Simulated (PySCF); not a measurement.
**Geometry relaxation, with input and output: C9H17F3N (charge +1)**

The run: geometry relaxation of C9H17F3N, charge +1. Method and program: PBE0-D3(BJ)/def2-SVP geometry optimisation, gas phase (PySCF 2.14.0).

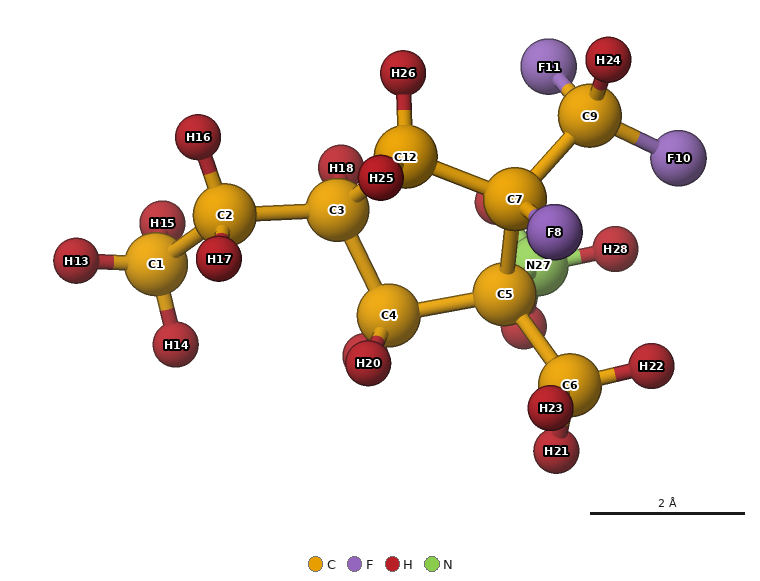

Fig. 1: The input geometry (ball-and-stick view, seen at a tilt; atoms are numbered from 1 in the order of the input). Bond lengths as drawn: C–C 1.52 to 1.57 Å, C–F 1.36 to 1.37 Å, C–H 1.09 to 1.10 Å, C–N 1.52 Å and H–N 1.03 Å.

Input file
```
{"job": {"xc": "PBE0", "basis": "def2-SVP", "d3": "d3bj", "grid": 1, "kind": "geom"}, "charge": 1, "multiplicity": 1}
C      3.218371     1.035960     0.030628
C      2.148674     0.405167     0.914328
C      0.979740    -0.159436     0.108009
C      0.155760     0.909465    -0.621013
C     -1.177190     0.235956    -0.953684
C     -2.338781     1.193788    -1.154651
C     -1.401417    -0.765997     0.234933
F     -2.383046    -0.262998     1.053077
C     -1.902049    -2.158181    -0.192576
F     -2.899980    -2.056181    -1.105933
F     -0.906138    -2.825080    -0.826853
C     -0.068088    -0.844433     0.994985
H      4.059621     1.349651     0.640892
H      2.837265     1.911670    -0.488168
H      3.583978     0.322545    -0.704240
H      2.594247    -0.408563     1.487870
H      1.776753     1.146901     1.622667
H      1.381099    -0.882336    -0.611600
H      0.652145     1.302908    -1.505862
H     -0.026320     1.741649     0.059149
H     -2.110539     1.909115    -1.940976
H     -3.253892     0.659921    -1.403174
H     -2.528149     1.750033    -0.240664
H     -2.259854    -2.747595     0.660334
H     -0.183929    -0.290602     1.927391
H      0.203106    -1.868325     1.243809
N     -0.996961    -0.525113    -2.252041
H     -1.868078    -1.012926    -2.515330
H     -0.763802     0.140851    -2.998369
H     -0.240395    -1.220713    -2.174971
```

The first line tells a small driver script what to run in PySCF; the rest is the geometry in Å.

Command:
```bash
OMP_NUM_THREADS=1 python <driver script> task.json out
```

What the program printed
```
step   0  E = -705.99671924  max force = 0.018188
step   1  E = -705.99937199  max force = 0.003116
step   2  E = -705.99936256  max force = 0.002152
step   3  E = -705.99958665  max force = 0.000968
step   4  E = -705.99957227  max force = 0.000520
step   5  E = -705.99959346  max force = 0.000394
optimisation converged
```

Trajectory as extended XYZ (Å, eV, eV/Å), 6 frames, from step=0 to step=5
```
30
Properties=species:S:1:pos:R:3:forces:R:3 step=0 energy=-19211.14926
C     3.2184    1.0360    0.0306   -0.4175  -0.2624   0.5024
C     2.1487    0.4052    0.9143    0.1680  -0.1029  -0.9352
C     0.9797   -0.1594    0.1080   -0.2208   0.4421   0.6680
C     0.1558    0.9095   -0.6210    0.0396  -0.8257   0.0346
C    -1.1772    0.2360   -0.9537   -0.1586   0.4159   0.2228
C    -2.3388    1.1938   -1.1546    0.2855  -0.4103   0.0561
C    -1.4014   -0.7660    0.2349   -0.1051  -0.4123   0.2315
F    -2.3830   -0.2630    1.0531    0.0558  -0.0543  -0.1869
C    -1.9021   -2.1582   -0.1926    0.1162   0.1738  -0.1894
F    -2.9000   -2.0562   -1.1059   -0.2236   0.2054   0.0512
F    -0.9061   -2.8251   -0.8268    0.2375   0.0529   0.0949
C    -0.0681   -0.8444    0.9950   -0.0765   0.1142  -0.7653
H     4.0596    1.3497    0.6409    0.4139   0.1900   0.1702
H     2.8373    1.9117   -0.4882   -0.0946   0.4001  -0.2721
H     3.5840    0.3226   -0.7042    0.1986  -0.2639  -0.3457
H     2.5943   -0.4086    1.4879    0.1060  -0.2473   0.2942
H     1.7768    1.1469    1.6227   -0.2127   0.1873   0.3380
H     1.3811   -0.8823   -0.6116    0.1277  -0.2382  -0.2511
H     0.6522    1.3029   -1.5059    0.1598   0.3077  -0.3479
H    -0.0263    1.7416    0.0592   -0.1513   0.3040   0.1785
H    -2.1105    1.9091   -1.9410    0.0997   0.3247  -0.3555
H    -3.2539    0.6599   -1.4032   -0.3715  -0.1885  -0.0958
H    -2.5282    1.7500   -0.2407    0.0010   0.1436   0.3092
H    -2.2599   -2.7476    0.6603   -0.0328  -0.0229   0.1504
H    -0.1839   -0.2906    1.9274   -0.1479   0.1814   0.2597
H     0.2031   -1.8683    1.2438    0.0971  -0.3329   0.1716
N    -0.9970   -0.5251   -2.2520    0.0724   0.0932   0.0327
H    -1.8681   -1.0129   -2.5153    0.1478  -0.0836   0.0860
H    -0.7638    0.1409   -2.9984    0.0399  -0.0691  -0.0022
H    -0.2404   -1.2207   -2.1750   -0.1535  -0.0219  -0.1046
30
Properties=species:S:1:pos:R:3:forces:R:3 step=1 energy=-19211.22144
C     3.2178    1.0183    0.0395    0.0513   0.0410  -0.0784
C     2.1481    0.3976    0.9181   -0.0823   0.0015   0.1602
C     0.9407   -0.1280    0.1541    0.0298  -0.0340  -0.0797
C     0.1213    0.9342   -0.5794    0.0173   0.1290  -0.0247
C    -1.1909    0.2466   -0.9493    0.0535  -0.1207  -0.0377
C    -2.3755    1.1564   -1.1819   -0.0355   0.0717   0.0048
C    -1.4185   -0.7928    0.2182   -0.0031   0.0663  -0.0604
F    -2.4779   -0.3628    0.9709    0.0142  -0.0244   0.0337
C    -1.8081   -2.1924   -0.2495   -0.0370   0.0293   0.1384
F    -2.8171   -2.1138   -1.1579    0.0826  -0.0452  -0.0302
F    -0.7494   -2.7695   -0.8719   -0.0955  -0.0025  -0.0156
C    -0.1232   -0.7893    1.0296    0.0462  -0.0913   0.0705
H     4.0807    1.3410    0.6401   -0.0181  -0.0118  -0.0125
H     2.8492    1.9081   -0.4969    0.0191  -0.0284   0.0129
H     3.5907    0.3003   -0.7099   -0.0079   0.0249   0.0210
H     2.5807   -0.4348    1.4996   -0.0222   0.0286  -0.0242
H     1.7904    1.1332    1.6635    0.0445  -0.0425  -0.0353
H     1.3155   -0.8744   -0.5794   -0.0393   0.0407   0.0451
H     0.6217    1.3867   -1.4521   -0.0131  -0.0062   0.0398
H    -0.1092    1.7627    0.1124    0.0043  -0.0504  -0.0253
H    -2.1568    1.8858   -1.9786    0.0011  -0.0104   0.0224
H    -3.2854    0.5943   -1.4397    0.0262  -0.0122   0.0046
H    -2.5868    1.7167   -0.2628   -0.0037  -0.0068  -0.0174
H    -2.1375   -2.8213    0.5930    0.0148  -0.0033  -0.0411
H    -0.3119   -0.1745    1.9260   -0.0020  -0.0092  -0.0606
H     0.1647   -1.7932    1.3754   -0.0124   0.0369   0.0276
N    -0.9404   -0.5018   -2.2501   -0.0100  -0.0453  -0.0224
H    -1.7422   -1.1041   -2.4884   -0.0279   0.0506  -0.0232
H    -0.7927    0.1683   -3.0123    0.0057   0.0092  -0.0154
H    -0.1185   -1.1167   -2.1901   -0.0003   0.0149   0.0233
30
Properties=species:S:1:pos:R:3:forces:R:3 step=2 energy=-19211.22118
C     3.2414    0.9850    0.0359    0.0475   0.0242  -0.0603
C     2.1665    0.3610    0.9095   -0.0227   0.0107   0.1106
C     0.9574   -0.1511    0.1389    0.0358  -0.0521  -0.0764
C     0.1498    0.9225   -0.5909   -0.0084   0.0662   0.0083
C    -1.1723    0.2530   -0.9581   -0.0033  -0.0189  -0.0163
C    -2.3350    1.1873   -1.2125   -0.0321   0.0640  -0.0095
C    -1.4256   -0.7541    0.2299   -0.0028   0.0578  -0.0053
F    -2.4320   -0.2463    1.0076   -0.0140   0.0088   0.0090
C    -1.9199   -2.1299   -0.2024   -0.0412  -0.0150  -0.0180
F    -2.9102   -2.0026   -1.1230    0.0152  -0.0113   0.0227
F    -0.9052   -2.8000   -0.8069    0.0318  -0.0201  -0.0349
C    -0.1120   -0.8083    1.0127    0.0107  -0.0072   0.0994
H     4.1046    1.3032    0.6395   -0.0412  -0.0224  -0.0168
H     2.8773    1.8788   -0.4979    0.0128  -0.0402   0.0278
H     3.6151    0.2704   -0.7171   -0.0187   0.0294   0.0341
H     2.5941   -0.4783    1.4845   -0.0148   0.0247  -0.0305
H     1.8145    1.0913    1.6621    0.0228  -0.0263  -0.0347
H     1.3259   -0.8947   -0.5988   -0.0177   0.0280   0.0250
H     0.6539    1.3787   -1.4596   -0.0182  -0.0247   0.0320
H    -0.0764    1.7475    0.1063    0.0140  -0.0375  -0.0206
H    -2.0972    1.9011   -2.0184   -0.0040  -0.0347   0.0316
H    -3.2543    0.6372   -1.4673    0.0390   0.0191   0.0119
H    -2.5412    1.7644   -0.3022    0.0050  -0.0128  -0.0327
H    -2.2959   -2.7163    0.6505    0.0061   0.0131  -0.0095
H    -0.2760   -0.2009    1.9189    0.0148  -0.0248  -0.0447
H     0.1546   -1.8226    1.3447   -0.0142   0.0310  -0.0163
N    -0.9420   -0.5302   -2.2423    0.0180  -0.0111   0.0085
H    -1.8249   -0.9457   -2.5688    0.0049  -0.0315  -0.0140
H    -0.5739    0.0908   -2.9717   -0.0503   0.0111  -0.0047
H    -0.2814   -1.3083   -2.1146    0.0251   0.0026   0.0242
30
Properties=species:S:1:pos:R:3:forces:R:3 step=3 energy=-19211.22728
C     3.2363    0.9928    0.0294   -0.0068  -0.0037   0.0119
C     2.1606    0.3764    0.9095    0.0165  -0.0023  -0.0270
C     0.9522   -0.1413    0.1406   -0.0055   0.0137   0.0188
C     0.1416    0.9264   -0.5964   -0.0023  -0.0274  -0.0004
C    -1.1766    0.2464   -0.9621   -0.0181   0.0317   0.0006
C    -2.3430    1.1755   -1.2239   -0.0021  -0.0189   0.0012
C    -1.4262   -0.7530    0.2323    0.0006  -0.0099   0.0232
F    -2.4420   -0.2522    1.0025   -0.0058   0.0085  -0.0084
C    -1.8990   -2.1405   -0.1900    0.0301  -0.0275  -0.0498
F    -2.8964   -2.0382   -1.1063   -0.0180   0.0170   0.0024
F    -0.8778   -2.7953   -0.8001    0.0127   0.0095   0.0141
C    -0.1155   -0.7910    1.0224   -0.0098   0.0081  -0.0129
H     4.1003    1.3081    0.6310    0.0007  -0.0023  -0.0015
H     2.8741    1.8851   -0.5047    0.0005   0.0016  -0.0010
H     3.6046    0.2747   -0.7205   -0.0013  -0.0031  -0.0009
H     2.5875   -0.4600    1.4868    0.0006  -0.0024   0.0018
H     1.8118    1.1117    1.6557   -0.0072   0.0062   0.0058
H     1.3201   -0.8903   -0.5896    0.0093  -0.0102  -0.0064
H     0.6448    1.3776   -1.4662    0.0038  -0.0006  -0.0043
H    -0.0879    1.7518    0.0967   -0.0039   0.0038   0.0004
H    -2.1028    1.8889   -2.0276    0.0039  -0.0052  -0.0054
H    -3.2562    0.6204   -1.4840   -0.0018   0.0065  -0.0016
H    -2.5574    1.7518   -0.3163   -0.0001   0.0003   0.0005
H    -2.2592   -2.7294    0.6671   -0.0071   0.0070   0.0134
H    -0.2828   -0.1724    1.9183    0.0022   0.0022  -0.0002
H     0.1532   -1.7993    1.3666   -0.0008  -0.0046   0.0015
N    -0.9359   -0.5428   -2.2397    0.0061   0.0154   0.0140
H    -1.7778   -1.0730   -2.5064   -0.0076  -0.0073   0.0159
H    -0.6975    0.0979   -3.0051    0.0106  -0.0005   0.0085
H    -0.1744   -1.2248   -2.1302    0.0006  -0.0058  -0.0141
30
Properties=species:S:1:pos:R:3:forces:R:3 step=4 energy=-19211.22689
C     3.2280    0.9780    0.0530   -0.0086   0.0026   0.0074
C     2.1465    0.3716    0.9323   -0.0024  -0.0006  -0.0063
C     0.9372   -0.1400    0.1613    0.0020   0.0103   0.0053
C     0.1371    0.9298   -0.5837   -0.0020  -0.0053  -0.0023
C    -1.1792    0.2534   -0.9631    0.0149  -0.0045  -0.0019
C    -2.3482    1.1818   -1.2132    0.0080  -0.0080   0.0023
C    -1.4321   -0.7683    0.2134    0.0018  -0.0061  -0.0083
F    -2.4881   -0.3140    0.9572    0.0069  -0.0067   0.0063
C    -1.8422   -2.1669   -0.2394   -0.0120   0.0237   0.0203
F    -2.8300   -2.0864   -1.1688   -0.0006  -0.0075   0.0001
F    -0.7869   -2.7736   -0.8394   -0.0166  -0.0036   0.0026
C    -0.1426   -0.7768    1.0366    0.0100  -0.0121  -0.0268
H     4.0936    1.2875    0.6549    0.0068  -0.0001   0.0026
H     2.8731    1.8722   -0.4828    0.0027   0.0045  -0.0038
H     3.5914    0.2560   -0.6953    0.0009  -0.0055  -0.0034
H     2.5665   -0.4660    1.5126   -0.0007  -0.0035   0.0036
H     1.8002    1.1109    1.6758    0.0006   0.0065   0.0042
H     1.3029   -0.8956   -0.5638   -0.0037  -0.0006   0.0028
H     0.6499    1.3790   -1.4489    0.0068   0.0025  -0.0024
H    -0.0956    1.7563    0.1070    0.0012   0.0047   0.0006
H    -2.1112    1.8999   -2.0137    0.0009   0.0060  -0.0010
H    -3.2615    0.6276   -1.4742   -0.0048  -0.0028  -0.0038
H    -2.5607    1.7519   -0.3015   -0.0027   0.0037   0.0051
H    -2.1954   -2.7788    0.6047    0.0011  -0.0075  -0.0063
H    -0.3323   -0.1402    1.9152   -0.0048   0.0085   0.0033
H     0.1256   -1.7760    1.4072   -0.0037  -0.0027   0.0102
N    -0.9323   -0.5094   -2.2552   -0.0050   0.0043  -0.0146
H    -1.7715   -1.0405   -2.5297    0.0084  -0.0026   0.0003
H    -0.6981    0.1484   -3.0070   -0.0007  -0.0001  -0.0025
H    -0.1660   -1.1890   -2.1626   -0.0047   0.0025   0.0064
30
Properties=species:S:1:pos:R:3:forces:R:3 step=5 energy=-19211.22747
C     3.2352    0.9717    0.0479   -0.0014   0.0035  -0.0022
C     2.1522    0.3678    0.9267   -0.0021  -0.0037   0.0068
C     0.9428   -0.1443    0.1560   -0.0004   0.0010  -0.0088
C     0.1462    0.9248   -0.5937   -0.0057   0.0071   0.0058
C    -1.1736    0.2526   -0.9674    0.0080  -0.0092  -0.0022
C    -2.3361    1.1848   -1.2323   -0.0008   0.0046   0.0027
C    -1.4346   -0.7517    0.2216   -0.0056   0.0054  -0.0058
F    -2.4720   -0.2654    0.9719    0.0040  -0.0028   0.0017
C    -1.8818   -2.1444   -0.2126   -0.0090   0.0068   0.0202
F    -2.8729   -2.0503   -1.1372    0.0084  -0.0030  -0.0054
F    -0.8451   -2.7826   -0.8118   -0.0035  -0.0018  -0.0031
C    -0.1381   -0.7768    1.0334    0.0062  -0.0062   0.0015
H     4.1014    1.2796    0.6500    0.0014  -0.0019   0.0011
H     2.8828    1.8665   -0.4887    0.0024  -0.0004  -0.0008
H     3.5976    0.2485   -0.7001   -0.0006  -0.0017   0.0006
H     2.5706   -0.4693    1.5091   -0.0017   0.0010   0.0010
H     1.8058    1.1089    1.6689    0.0013   0.0008  -0.0021
H     1.3084   -0.9027   -0.5665   -0.0016   0.0002   0.0028
H     0.6600    1.3679   -1.4616    0.0023  -0.0019  -0.0006
H    -0.0831    1.7557    0.0930    0.0033   0.0011  -0.0021
H    -2.0913    1.8960   -2.0367    0.0022  -0.0005  -0.0004
H    -3.2509    0.6334   -1.4943   -0.0002  -0.0006  -0.0009
H    -2.5509    1.7631   -0.3260   -0.0005   0.0010  -0.0010
H    -2.2445   -2.7392    0.6399    0.0014  -0.0002  -0.0048
H    -0.3170   -0.1421    1.9158   -0.0009   0.0006  -0.0010
H     0.1235   -1.7797    1.3991   -0.0022   0.0015   0.0022
N    -0.9290   -0.5305   -2.2477    0.0005  -0.0069  -0.0020
H    -1.7705   -1.0615   -2.5152   -0.0003   0.0036  -0.0056
H    -0.6897    0.1144   -3.0090   -0.0036  -0.0004  -0.0029
H    -0.1669   -1.2129   -2.1432   -0.0011   0.0033   0.0051
```

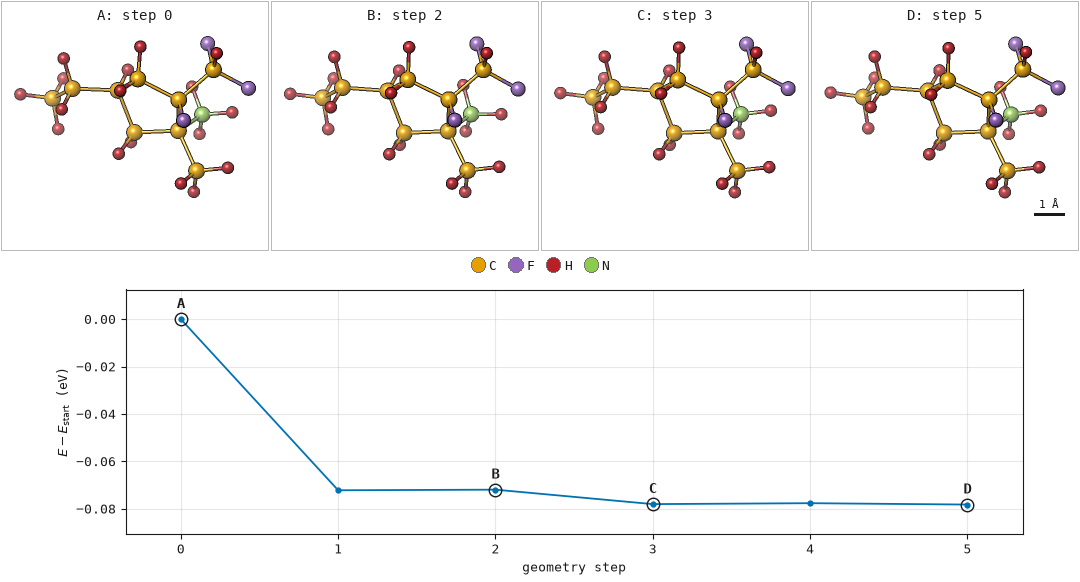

Fig. 2: Frames of the relaxation (ball-and-stick view, seen at a tilt) above the curves, on which the letters mark them (steps are counted from 0).

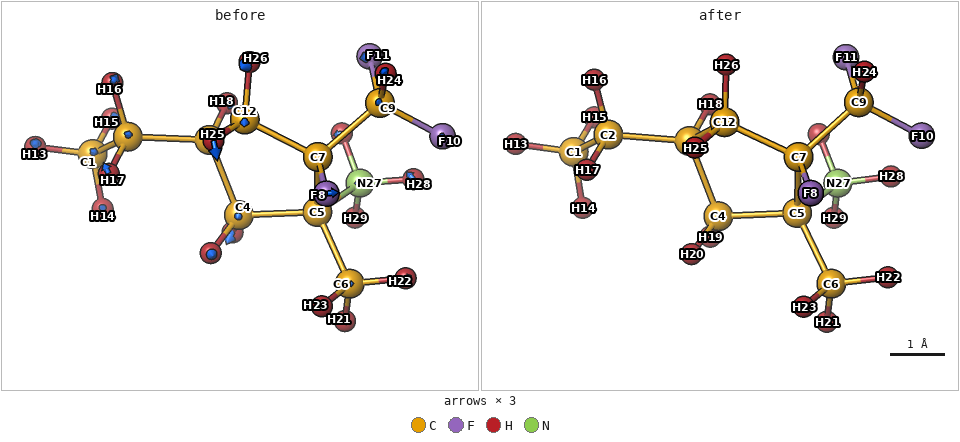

Fig. 3: Before (left) and after (right) the relaxation, at one scale (ball-and-stick view, seen at a tilt). The blue arrows give the displacements, magnified 3 times. After 5 geometry steps the energy has fallen by 0.078 eV. The largest force component goes from 0.94 to 0.02 eV/Å. The largest moves after the best rigid fit, 0.14 Å, are those of H25 and H26. Largest moves by element: H 0.14 Å, F 0.09 Å, C 0.06 Å, N 0.04 Å. Distances before and after: C3–H18 1.096 → 1.109 Å, C12–H25 1.091 → 1.102 Å, C5–C7 1.571 → 1.578 Å, C7–C12 1.537 → 1.530 Å. (Atoms are counted from 1 in the order of the input.)

Results in brief

```tsv
quantity	value
outcome	converged
total energy	−705.999593 hartree
point group	C1
hardware	1 CPU thread, shared host
wall time	3.3 min
peak memory	1.7 GiB
```

Hardware used: one thread of Intel Xeon 6975P-C. The machine was shared with other jobs.
